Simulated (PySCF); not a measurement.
## Electronic structure of C5H13BO2Si (SMILES B[C@H](C)CO/C=C\O[SiH3]) in real space

```csv
atom,x (Å),y (Å),z (Å)
B,-2.7056,1.4173,0.2440
C,-2.0454,0.1380,-0.4024
C,-2.6394,-1.2033,0.0414
C,-0.5206,0.1066,-0.2369
O,-0.2409,0.1179,1.1565
C,1.0478,0.0318,1.5553
C,2.1801,-0.1048,0.8694
O,2.2854,-0.2207,-0.4834
Si,3.5343,0.0040,-1.4928
H,-2.1391,2.4378,0.2064
H,-3.7797,1.3642,0.6995
H,-2.2266,0.2411,-1.4833
H,-2.4143,-1.3740,1.0907
H,-2.2189,-2.0249,-0.5368
H,-3.7186,-1.2058,-0.0861
H,-0.0649,0.9843,-0.7096
H,-0.0972,-0.7960,-0.6930
H,1.1064,0.0895,2.6330
H,3.1108,-0.1444,1.4186
H,3.8949,1.4225,-1.5662
H,2.9329,-0.5084,-2.7138
H,4.7082,-0.7535,-1.0528
```

Geometry: GFN2-xTB.

Theory: PBE0/pcSseg-1, SCF density, gas phase, non-relativistic in PySCF.

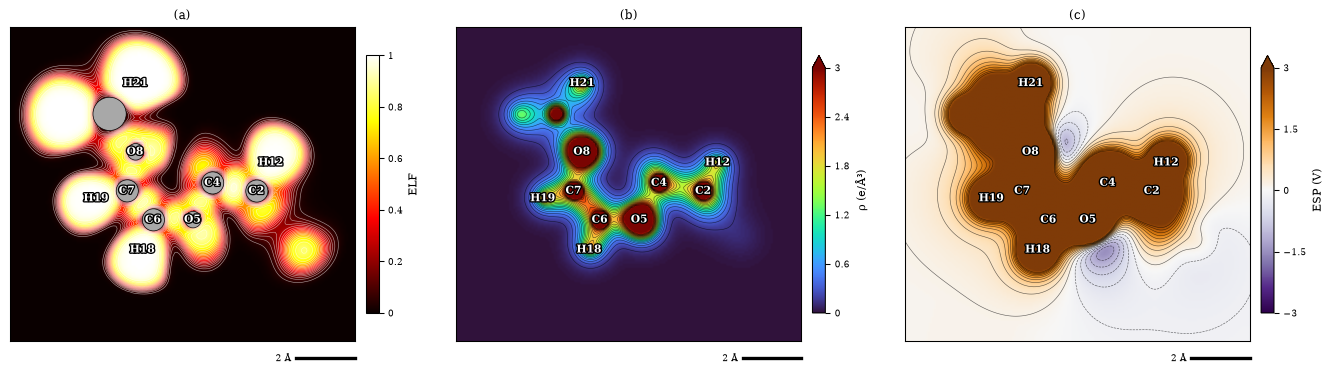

Figure 1. (a) electron localisation function; (b) total electron density; (c) electrostatic potential on the plane of atoms O8, C7 and H19. Grey discs cover the atomic cores in the ELF map.

Question: What do the fields say about this system?

Answer:
- The section cuts through C, O and H sites.
- C–C (1.33 Å): the density is about 2.3 e/Å³ at the midpoint; the ELF peaks at about 0.90 between the atoms: a multiple bond.
- C–O (1.35 Å): the density is about 2.3 e/Å³ at the midpoint, with its minimum of 2 e/Å³ about 0.5 Å from C; the ELF peaks at about 0.90 between the atoms: a polar covalent bond.
- C–H (1.08 Å): ρ is about 2.1 e/Å³ halfway; the ELF climbs to about 1 towards the hydrogen, as it does in any bond to H; an ordinary covalent bond to hydrogen.
- C–O (1.42 Å): ρ is about 2 e/Å³ halfway, with its minimum of 1.7 e/Å³ about 0.5 Å from C; the ELF peaks at about 0.90 between the atoms (a shared but strongly polarised pair).
- C–C (1.53 Å): ρ at the midpoint is about 1.6 e/Å³; the ELF peaks at about 0.95 between the atoms: a shared electron pair.
- The ELF also peaks beside O5, away from the bonds: lone-pair regions.
- In this plane, outside the dense part of the molecule, the potential is most negative (−1.5 V) near O5.

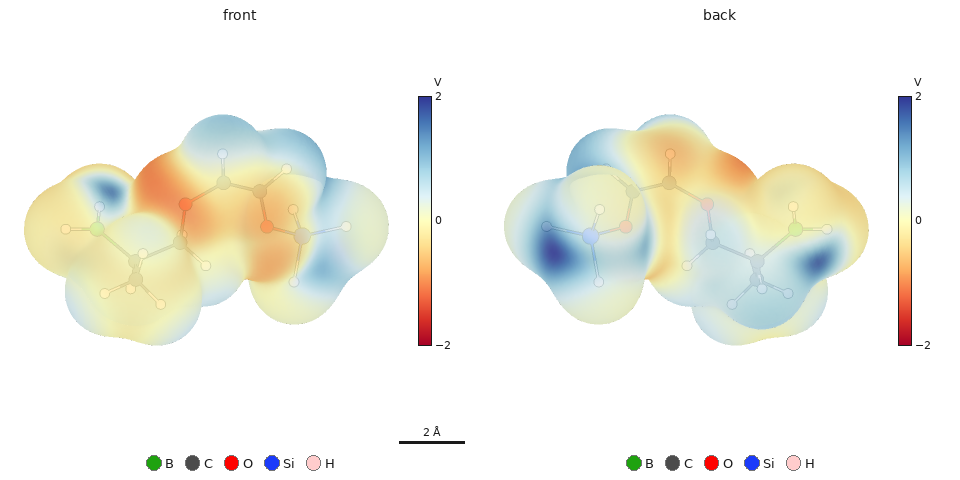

Figure 2. The molecular electrostatic potential painted on the density surface at 0.002 e/bohr³, seen from the front and from behind; the colour scale runs from red (negative) to blue (positive).

Question: Describe the electrostatic potential map.

Answer: The most negative region (about −1.0 V) lies over O5, the most positive (about +1.7 V) over B1 and Si9. O5 is a likely acceptor of a hydrogen bond.

Question: What dipole moment does the calculation give?

Answer: Its dipole moment is 1.59 D.

The PBE0/pcSseg-1 NMR shielding run behind this (22 atoms in its input) took 2.1 min of wall time on one thread of Arm Neoverse N1, with a peak memory of 1.1 GiB. The host was shared with other jobs, which can slow a run.
